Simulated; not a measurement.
# Quasiparticle gap of WTe2/WTe2 (bilayer of trigonal-prismatic sheets, stacked parallel), part 2 of 2

Aim: the quasiparticle gap of WTe2/WTe2 (bilayer of trigonal-prismatic sheets, stacked parallel), starting from PBE.

PBE, then G0W0 on it, plane waves, PAW. Known limits of the many-body steps: not at the basis limit; coarse mesh for a sheet; no spin-orbit coupling.

So far. Step 3 (Bands along the symmetry lines): The gap is indirect, with the least direct gap 0.06 eV higher.

## (4) One-shot GW

G0W0 replaces the xc potential by the self-energy, built once from these orbitals. Only a window of levels is corrected, while the sums run over the empty bands that the input names. This step takes PAW set soft_1 files.

This step: G0W0 on PBE, plane waves, PAW; PAW set soft_1.

Contents of input.yaml:

```yaml
crystal:
  lattice:
    - [3.5092395537, 0.0, 0.0]
    - [-1.7546197768, 3.0390906015, 0.0]
    - [0.0, 0.0, 44.3]
  atoms:
    - { symbol: W, position: [0.3333333333, 0.6666666667, 0.4221862876] }
    - { symbol: Te, position: [0.6666666667, 0.3333333333, 0.4633510253] }
    - { symbol: Te, position: [0.6666666667, 0.3333333333, 0.3810605692] }
    - { symbol: W, position: [0.0, 0.0, 0.5777675803] }
    - { symbol: Te, position: [0.3333333333, 0.6666666667, 0.6189394308] }
    - { symbol: Te, position: [0.3333333333, 0.6666666667, 0.536686501] }
  periodic: [true, true, false]
kpoints:
  mp_grid: { grid: [6, 6, 1] }
hamiltonian:
  xc: pbe
  pseudopotentials: { kind: paw, paw: { folder: soft_1 } }
scf:
  occupations: { method: fixed }
  convergence: { dr2_threshold: 1.0e-10 }
gw:
  n_empty_bands: 696
  ecut_chi: 75.0
  qp_bands: [v2, c2]
  qp_kpoints: band_edges
  screening: { model: contour_deformation }
```

Launch:

```bash
dft run input.yaml --threads 8 --pin off --max-ram 17510MiB --backend cpu --events-out ev --progress --plain --runs-dir out
```

Numbers of over 12 decimals in the logs are rounded to 6 here.

Log:

```text
[...]
Crystal: 6 atoms, lattice volume = 472.455 Å³
Basis set: ecut = 420 eV, 9179 PW (Γ)
Bands: 56, of which v1, the nominal top of the filled ones, is band 46 counted from 1 (45 counted from 0)
Symmetry: 6 space group operations
[...]
k-points: 7 of 36 (time reversal used)
[...]
SCF iter   1: F=—  HF=-48693.129483 eV  |F-HF|=—  |Δ(HF+E_count)|=         —  Δρ=1.66e-2  dr2=4.68e0  ethr=3.10e-3  ⟨swp⟩=6.9  Hψ=1792  notcnv=0  defer=51
[...]
SCF iter  16: F=-48692.342287 eV  HF=-48692.342287 eV  |F-HF|=7.28e-12  |Δ(HF+E_count)|=  2.18e-10  Δρ=3.41e-8  dr2=1.69e-11  ethr=1.00e-12  ⟨swp⟩=22.0  Hψ=2424  notcnv=0
SCF 1 converged in 16 iterations: F = -48692.342287 eV  dr2 = 1.69e-11
[...]
G₀W₀ screening: q 1/7
[... further progress lines ...]
SCF converged after 16 iterations
Free energy (F): -48692.342287 eV
[...]
Internal energy: -48692.342287 eV  (E = F + TS)
E sigma→0 (E₀):  -48692.342287 eV
Fermi energy:    -4.597190 eV
[...]
--- Band table (eV; the first three rows and the last of 7) ---
  k-point 0: bands = [... 42 lower, -5.4618, -5.4618, -5.4341, -4.6077, -1.5840 (-1.5840°), -1.5840 (-1.5840°), -1.4352 (-1.4352°), -1.4352 (-1.4352°), ... 6 higher]
  k-point 1: bands = [... 42 lower, -5.8924, -5.5832, -5.4306, -4.9811, -2.7121, -2.4849, -2.2833, -2.0678, ... 6 higher]
  k-point 2: bands = [... 42 lower, -5.9075, -5.7533, -5.4748, -5.3488, -3.1697, -2.8242, -2.7643, -2.6087, ... 6 higher]
  k-point 6: bands = [... 42 lower, -6.7131, -6.5796, -4.7010, -4.5972, -3.4907, -3.4205, -2.7849, -2.6623, ... 6 higher]
  ° read free of the cell's end (the report's vacuum.weakly_bound_levels)
--- G₀W₀: contour deformation, 7 samples at zero and on the imaginary axis and 1 off it, 36 q-points, 696 empty bands' worth ---
  eigenvalues of the whole cell's RPA ε∞ on this k-mesh (on a slab, of 1 + 4πα/V) = 1.2791, 6.8803, 6.8803; static W/v taken at q = 0 is 0.291875
  gw.qp_kpoints: band_edges: 7 of 7 stored k-points solved, in 1 pass; an edge of the gap read off the rows below is read off those points alone
    ik  band        ε_KS         Σx   Σc(E_QP)       V_xc       Z   E_QP_lin       E_QP  E_QP is
     0    45     -5.4341   -17.4384     0.9759   -16.3151  0.7122    -5.5825    -5.5815  root
     0    46     -4.6077   -18.1368     0.5260   -17.5363  0.7304    -4.6823    -4.6822  root
     0    47     -1.5840   -12.6439    -3.7765   -16.7527  0.7263    -1.2466    -1.2517  root
     0    48     -1.5840   -12.6439    -3.7765   -16.7527  0.7263    -1.2466    -1.2517  root
     1    45     -5.4306   -17.6941     1.0226   -16.5242  0.7154    -5.5786    -5.5779  root
     1    46     -4.9811   -17.9168     0.8010   -17.0025  0.7300    -5.0947    -5.0944  root
     1    47     -2.7121   -12.4141    -3.6323   -16.3166  0.7288    -2.4390    -2.4418  root
     1    48     -2.4849   -12.5361    -3.6926   -16.5343  0.7245    -2.1751    -2.1793  root
     2    45     -5.4748   -17.7045     1.2627   -16.2357  0.7282    -5.6823    -5.6809  root
     2    46     -5.3488   -17.8594     1.1968   -16.4762  0.7288    -5.5364    -5.5352  root
     2    47     -3.1697   -13.3452    -3.7232   -17.3696  0.7216    -2.8653    -2.8686  root
     2    48     -2.8242   -13.3585    -3.8562   -17.5382  0.7156    -2.4964    -2.5008  root
     3    45     -5.2161   -16.6080     1.2034   -15.1279  0.7425    -5.4955    -5.4929  root
     3    46     -5.0143   -16.7897     1.1248   -15.4147  0.7450    -5.2666    -5.2646  root
     3    47     -2.8393   -15.9664    -4.1351   -20.5254  0.6978    -2.4075    -2.4155  root
     3    48     -2.7643   -15.9365    -4.1375   -20.4976  0.6978    -2.3326    -2.3407  root
     4    45     -5.2755   -18.5483     0.9786   -17.4701  0.7165    -5.3753    -5.3750  root
     4    46     -5.2359   -18.6131     0.9836   -17.5377  0.7138    -5.3279    -5.3277  root
     4    47     -3.4590   -12.7839    -3.3429   -16.3815  0.7327    -3.2023    -3.2042  root
     4    48     -3.1551   -12.9900    -3.4970   -16.7840  0.7275    -2.8551    -2.8581  root
     5    45     -5.1053   -17.2944     0.7052   -16.4558  0.7211    -5.2392    -5.2387  root
     5    46     -4.9921   -17.4511     0.6820   -16.6473  0.7217    -5.1143    -5.1138  root
     5    47     -3.1582   -13.8924    -3.6331   -17.8285  0.7196    -2.8520    -2.8552  root
     5    48     -2.8094   -14.6604    -3.8882   -18.8966  0.7068    -2.4562    -2.4614  root
     6    45     -4.7010   -17.4815     0.3147   -17.0785  0.7192    -4.7895    -4.7893  root
     6    46     -4.5972   -17.6218     0.2874   -17.2592  0.7192    -4.6725    -4.6723  root
     6    47     -3.4907   -14.8287    -3.6766   -18.8768  0.7128    -3.1145    -3.1192  root
     6    48     -3.4205   -14.8613    -3.6515   -18.8847  0.7128    -3.0440    -3.0486  root
```

Run time: 8.8 min. Hardware: 8 threads of Intel Xeon at 2.80GHz (Skylake/Cascade Lake), shared host; peak memory 15 GiB.

This step gave:

* bands summed: 742
* plane waves in the screening matrix: 753
* q-points in the mesh: 36
* G0W0 gap on the mesh: 1.468 eV
* k of the valence top: 0.3333, 0.3333, 0
* k of the conduction bottom: 0.1667, 0.1667, 0
* starting gap on the mesh: 1.107 eV
* Z at the valence top: 0.7192
* Z at the conduction bottom: 0.7327
* least direct G0W0 gap on the computed points: 1.553 eV

The gap on the mesh goes from 1.11 eV to 1.47 eV, a correction of +0.36 eV, though a band edge has moved to another state. The start differs from the 1.04 eV found before because this mesh misses an edge.

Limits: finite bands, cutoff and mesh; coarse mesh for a sheet; no spin-orbit coupling. v1 is the top filled band, c1 the lowest empty one. Levels before and after the correction, in eV, zero at the valence-band top of each column:

|  | conduction bottom | valence top |
| --- | --- | --- |
| Kohn-Sham | 1.11 | 0.00 |
| G0W0 | 1.47 | 0.00 |

|  | level | occupation | energy (eV) |
| --- | --- | --- | --- |
| Kohn-Sham | (0.167 0.167 0) v2 | 2 | -0.678 |
| Kohn-Sham | (0.167 0.167 0) v1 | 2 | -0.639 |
| Kohn-Sham | (0.167 0.167 0) c1 | 0 | 1.138 |
| Kohn-Sham | (0.167 0.167 0) c2 | 0 | 1.442 |
| Kohn-Sham | (0.333 0.333 0) v2 | 2 | -0.104 |
| Kohn-Sham | (0.333 0.333 0) v1 | 2 | 0.000 |
| Kohn-Sham | (0.333 0.333 0) c1 | 0 | 1.107 |
| Kohn-Sham | (0.333 0.333 0) c2 | 0 | 1.177 |
| G0W0 | (0.167 0.167 0) v2 | 2 | -0.703 |
| G0W0 | (0.167 0.167 0) v1 | 2 | -0.655 |
| G0W0 | (0.167 0.167 0) c1 | 0 | 1.468 |
| G0W0 | (0.167 0.167 0) c2 | 0 | 1.814 |
| G0W0 | (0.333 0.333 0) v2 | 2 | -0.117 |
| G0W0 | (0.333 0.333 0) v1 | 2 | 0.000 |
| G0W0 | (0.333 0.333 0) c1 | 0 | 1.553 |
| G0W0 | (0.333 0.333 0) c2 | 0 | 1.624 |

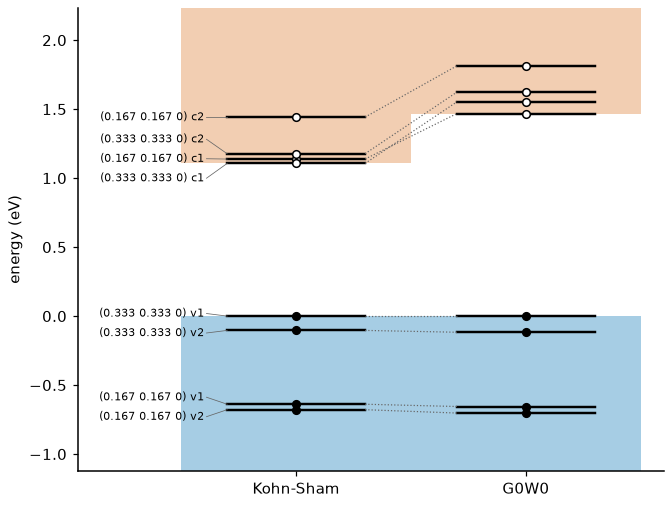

Levels before and after the correction. Shaded: valence and conduction bands. Filled marks are occupied levels, open marks empty ones.

How the two edges are built up, in eV (the quasiparticle level is the starting level plus Σx plus Σc less Vxc):

```csv
run,edge,start,Σx,Σc,Vxc,Z,QP
G0W0,valence top,-4.60,-17.62,0.29,-17.26,0.72,-4.67
G0W0,conduction bottom,-3.46,-12.78,-3.34,-16.38,0.73,-3.20
```

 Where G0W0 reorders the edges (G0W0), the two states listed lie further apart at the start than the starting gap.

## (5) What spin-orbit coupling does to the gap

Spin-orbit coupling can split or shift the edges; a non-collinear run measures by how much.

This step: DFT, PBE with spin-orbit coupling, plane waves, PAW; PAW set soft_1.

Changes to input.yaml since step 4:

```diff
@@ -15,13 +15,25 @@
   mp_grid: { grid: [6, 6, 1] }
+  band_path:
+    path:
+      - [0.0, 0.0, 0.0]
+      - [0.5, 0.0, 0.0]
+      - [0.3333333333, 0.3333333333, 0.0]
+      - [0.2, 0.2, 0.0]
+    npoints: 1
 hamiltonian:
   xc: pbe
-  pseudopotentials: { kind: paw, paw: { folder: soft_1 } }
+  pseudopotentials: { kind: paw_fr, paw: { folder: soft_1 } }
 scf:
-  occupations: { method: fixed }
-  convergence: { dr2_threshold: 1.0e-10 }
-gw:
-  n_empty_bands: 696
-  ecut_chi: 75.0
-  qp_bands: [v2, c2]
-  qp_kpoints: band_edges
-  screening: { model: contour_deformation }
+  occupations: { method: fermi_dirac, width: 0.02 }
+  n_extra_bands: 12
+magnetization:
+  noncollinear: true
+  spin_orbit: true
+output:
+  eigenvalues: true
+  forces: true
+  stress: true
+  write_density: true
+  write_potential: true
+  elf: true
+  volumetric_format: npy
```

Log:

```text
[...]
non-collinear run that drives no moment, with spin-orbit: no starting moment large enough to seed its density (crystal.atoms[].spin), no starting occupations that ask for one, no magnetisation constraint and no magnetic field, so the semilocal B_xc is pinned to zero
Crystal: 6 atoms, lattice volume = 472.455 Å³
Basis set: ecut = 420 eV, 9179 PW (Γ), exchange–correlation on 48×48×600 points (8 copies of the dense FFT grid, shifted against one another)
Bands: 104, of which v1, the nominal top of the filled ones, is band 92 counted from 1 (91 counted from 0)
Symmetry: 6 space group operations + 6 with time reversal
[...]
k-points: 7 of 36 (time reversal used)
Projection manifold: j_resolved (fully-relativistic pseudo-atomic orbitals)
[...]
SCF iter   1: F=—  HF=-48753.207286 eV  |F-HF|=—  |Δ(HF+E_count)|=         —  Δρ=1.65e-2  dr2=4.40e0  dr2_m=0.00e0 (ungated)  ethr=3.10e-3  |M|=0.00e0 ∫|m|=0.00e0 μB  |m|>n=0.0e0 m-floor=0.0e0 τ_xc=0.0e0  β_m=0.30  ⟨swp⟩=11.6  Hψ=4726  notcnv=0
[...]
spin=Noncollinear: Resta preconditioning applied to the charge; magnetization (m_x, m_y, m_z) channels mix plain (no charge-response kernel on spin).
SCF iter   2: F=—  HF=-48752.625381 eV  |F-HF|=—  |Δ(HF+E_count)|=   5.82e-1  Δρ=1.21e-2  dr2=8.58e-1  dr2_m=0.00e0 (ungated)  ethr=3.10e-3  |M|=0.00e0 ∫|m|=0.00e0 μB  |m|>n=0.0e0 m-floor=0.0e0 τ_xc=0.0e0  β_m=0.39  ⟨swp⟩=3.1  Hψ=1137  notcnv=0  defer=36
[...]
site 1: m = (+0.0000, +0.0000, +0.0000) μB, |m| = 0.0000 μB  (R = 1.12 Å)
  site 2: m = (+0.0000, +0.0000, +0.0000) μB, |m| = 0.0000 μB  (R = 1.12 Å)
  site 3: m = (+0.0000, +0.0000, +0.0000) μB, |m| = 0.0000 μB  (R = 1.12 Å)
  site 4: m = (+0.0000, +0.0000, +0.0000) μB, |m| = 0.0000 μB  (R = 1.12 Å)
  site 5: m = (+0.0000, +0.0000, +0.0000) μB, |m| = 0.0000 μB  (R = 1.12 Å)
Free energy (F): -48752.427162 eV
[...]
Internal energy: -48752.427162 eV  (E = F + TS)
E sigma→0 (E₀):  -48752.427162 eV
Fermi energy:    -3.932072 eV
[...]
--- Forces (eV/Å), atoms counted from 1 ---
  atom   1  W      0.00000000    -0.00000000    -0.07229300
  atom   2  Te     0.00000000     0.00000000     0.01321680
  atom   3  Te    -0.00000000     0.00000000    -0.17759344
  atom   4  W      0.00000000    -0.00000000     0.06893279
  atom   5  Te     0.00000000     0.00000000     0.17963343
  atom   6  Te    -0.00000000     0.00000000    -0.01193404
  max |Σ_I F_I| component: 3.75e-5 eV/Å
--- 2D stress c σ (N/m, compression-positive) ---
        4.358718       0.000000       0.000000
        0.000000       4.358718       0.000000
        0.000000       0.000000       0.000000
  P = ½ c Tr σ = 4.3587 N/m
--- Band table (eV; the first three rows and the last of 7) ---
  k-point 0: bands = [... 88 lower, -5.2037, -5.2037, -4.4981, -4.4981, -1.9232 (-1.9232°), -1.9232 (-1.9232°), -1.7863 (-1.7863°), -1.7863 (-1.7863°), ... 8 higher]
  k-point 1: bands = [... 88 lower, -5.3108, -5.2795, -4.9119, -4.8918, -2.6950, -2.6803, -2.4842, -2.4675, ... 8 higher]
  k-point 2: bands = [... 88 lower, -5.3832, -5.3563, -5.2534, -5.2261, -3.1565, -3.1319, -2.8658, -2.8486, ... 8 higher]
  k-point 6: bands = [... 88 lower, -4.9043, -4.7993, -4.4296, -4.3197, -3.5430, -3.4744, -3.4653, -3.4026, ... 8 higher]
  ° read free of the cell's end (the report's vacuum.weakly_bound_levels)
[key lines of the parts left out:]
SCF converged after 14 iterations
Magnetization: |M| = 0.0000 μB,  M = (+0.0000, +0.0000, +0.0000) μB
```

The job ended after 31 s (8 threads; peak memory 4.7 GiB).

This step gave:

```yaml
gap: 0.6969 eV
valence_top_at: K
conduction_bottom_at: k = (0.200, 0.200, 0.000)
least_direct_gap: 0.7767 eV
cell_height: 44.3 Å
thickness_between_outer_atoms: 10.54 Å
ionisation_potential_top_face: 4.360 eV
electron_affinity_top_face: 3.663 eV
```

The gap stands −0.35 eV against PBE.

With spin-orbit coupling the PBE gap goes from 1.044 eV to 0.697 eV, a change of −0.347 eV, read at the same corners and edge points and on the mesh. G0W0 puts an edge on another state, which the coupling shifts by another amount, so no sum is formed.

## (6) What came out

```
PBE gap              : 1.04 eV, indirect
G0W0 gap on the mesh : 1.47 eV, from k = (0.333, 0.333, 0.000) to k = (0.167, 0.167, 0.000)
GW settings          : 6×6×1 mesh, 696 empty bands, screening to 75 eV, PAW set soft_1 files
known limits         : not at the basis limit; coarse mesh for a sheet; no spin-orbit coupling
```

The correction moves the gap on the mesh from 1.11 eV to 1.47 eV (+0.36 eV). The two states that bound the G0W0 gap shift by −0.08 and +0.25 eV on the run's own scale; in a sheet such absolute shifts are far from their band limit. G0W0 reorders the edges: its gap runs from (0.333, 0.333, 0.000) to (0.167, 0.167, 0.000), states that lie 1.14 eV apart in PBE. Like for like they move by +0.33 eV; the correction varies over the zone, so a rigid shift is only rough here. Z is 0.72 and 0.73 at the edges, as usual for well-defined quasiparticles. The GW step took 8.8 min, about 59 times the 9 s of the PBE step. Bands and cutoff are finite, so the gap is not at the basis limit. The miss can reach some tenths of an eV and take either sign; the mesh is an error of its own. The mesh in the plane is coarse for a sheet; gap and any exciton binding can still move on denser ones. The many-body steps are scalar-relativistic: spin-orbit coupling is not in them.

[Paths, hosts, dates, memory and timing lines, banners, echoed tables and standing remarks are left out of the program output.]

[Logs are printed without paths, hosts, clocks, repeated set-up lines and the standing remarks that a program may print on its own settings, such as how far it seeks lower states.]

[Runs of the session that timed out or met a known fault of the program may be left out.]

[Cells called generated may have been cut or substituted from an entry of the Crystallography Open Database or the Materials Project.]

[Hosts, paths, dates, database ids (printed as entryN), source tags and the programs' standing remarks are cut or masked in the printed files.]
